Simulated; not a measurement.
# AlH$_{2}$N···NH$_{3}$: what the fields show

Input

```
crystal:
  periodic: [false, false, false]
  atoms:
    - { symbol: Al, position_ang: [-0.944148, -0.222675, 0.996757] }
    - { symbol: H, position_ang: [1.801152, -0.047899, 1.249007] }
    - { symbol: "N", position_ang: [2.067734, 0.105572, 0.259854] }
    - { symbol: H, position_ang: [1.676616, -0.648294, -0.301525] }
    - { symbol: H, position_ang: [1.67263, 0.99124, -0.047345] }
    - { symbol: "N", position_ang: [-1.227682, -0.091714, -0.785447] }
    - { symbol: H, position_ang: [-2.150436, -0.243368, -1.191573] }
    - { symbol: H, position_ang: [-0.587965, 0.157139, -1.535528] }
basis:
  gaussian: { orbitals: def2-SVP }
hamiltonian:
  xc: pbe0
  dispersion: d4
relax:
  f_tol: 0.03
  max_steps: 50
output:
  orbitals: {}
```

Command:

```sh
dft run input.yaml --threads 1 --pin off --max-ram 2048MiB --backend cpu --events-out ev --progress --plain --runs-dir out
```

The fields are those of the relaxed geometry.

All numbers below come from an electronic-structure code, RKS PBE0-D4/def2-SVP.

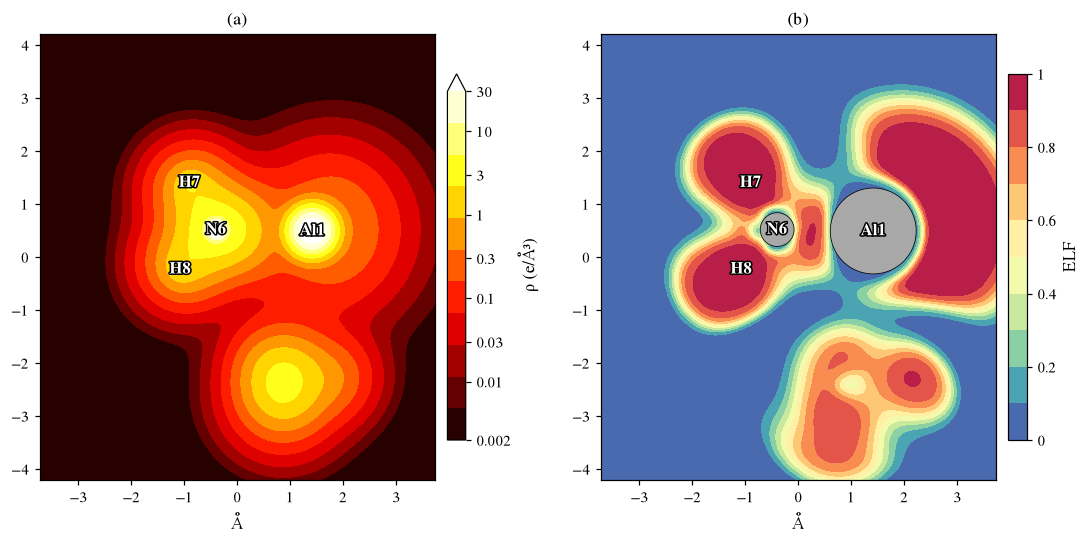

Figure 1. (a) electron density; (b) electron localisation function on the plane of atoms Al1, N6 and H7. Grey discs cover the atomic cores in the ELF map.

Interpret the plot.

Answer.
- The section cuts through Al, N and H sites.
- Al–N (1.81 Å): ρ at the midpoint is about 0.77 e/Å³; the ELF peaks at about 0.90 in the valence shell of N, 0.7 Å from its nucleus, and is about 0.60 at the midpoint.
- N–H (1.02 Å): the density is about 2.7 e/Å³ at the midpoint; the ELF climbs to about 1 towards the hydrogen, as it does in any bond to H; a covalent bond by its length.
- The ELF also peaks beside N3 and Al1, away from the bonds: lone-pair regions.

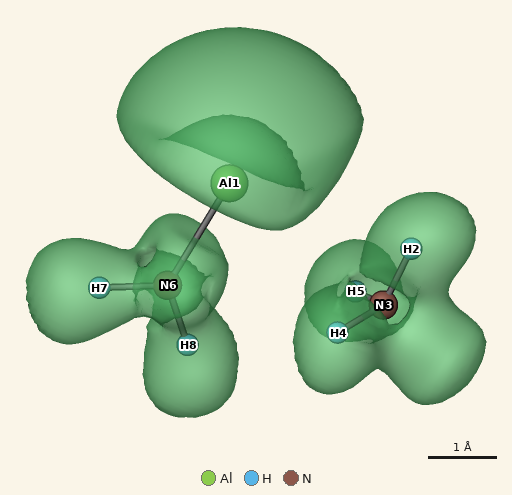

Figure 2. Isosurface of the electron localisation function at 0.75 (green), seen at a tilt. Only the valence region is drawn (cores and ρ < 0.01 e/Å³ removed).

Where are the electrons localised?

Answer. The surface consists of one lobe on Al, pointing away from the bonds (lone pairs) and two joined regions spread over several atoms (H, N), in which their bonds and any lone pairs are merged. Along the contacts the grid gives the following. Al1···N3 (2.95 Å): the ELF is about 0.15 at the midpoint.

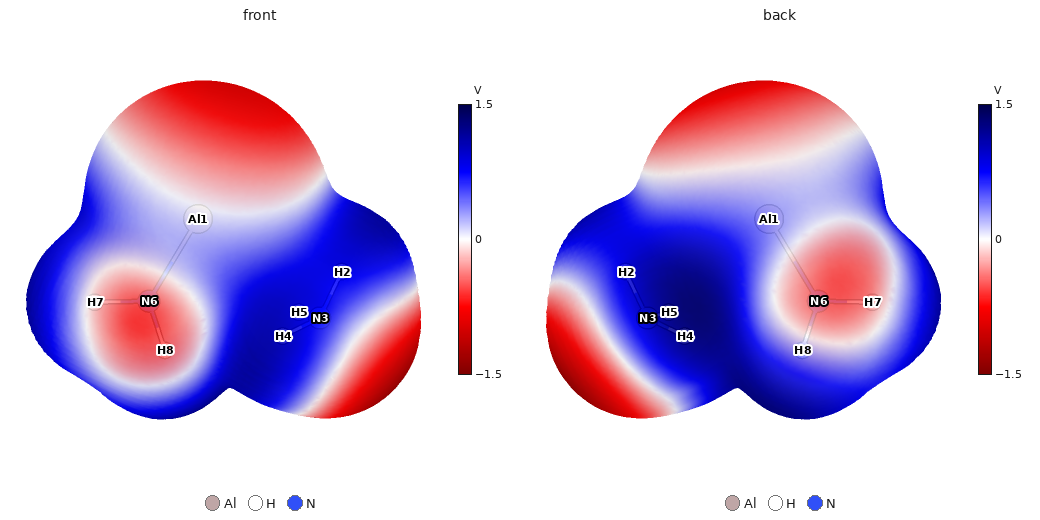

Figure 3. The electrostatic potential painted on the density surface at 0.001 e/bohr³, seen from the front and from behind; the colour scale runs from red (negative) to blue (positive).

Describe the electrostatic potential map.

Answer. The most negative region (about −1.3 V) lies over N3, the most positive (about +1.3 V) over H5. N3 is a likely acceptor of a hydrogen bond.

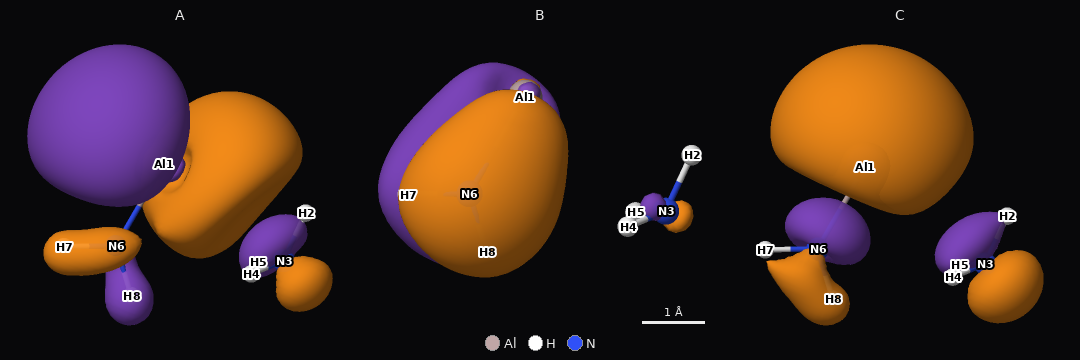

Figure 4. Three frontier orbitals at ±0.08 Å⁻³ᐟ² (orange and purple are the two phases), in no order.

Which picture is the HOMO−1, the HOMO and the LUMO?

Answer. B is the HOMO−1 (−7.23 eV). Its weight (Hirshfeld) is mainly on N6 (about 70 %) and Al1 (about 15 %); largely a lone pair of N6. C is the HOMO (−5.78 eV). It lies mainly on Al1 (about 80 %), N6 (about 10 %) and N3 (about 10 %). A is the LUMO (−0.73 eV). Its weight (Hirshfeld) is mainly on Al1 (about 75 %) and N3 (about 5 %).

What is the HOMO–LUMO gap?

Answer. 5.05 eV between the orbital energies.

Time and hardware: the PBE0-D4/def2-SVP relaxation behind this (8 atoms in its input) took 18 s on one thread of Arm Neoverse V2, with a peak memory of 0.13 GiB. The host was shared, so the time is rough. The program was a development build.
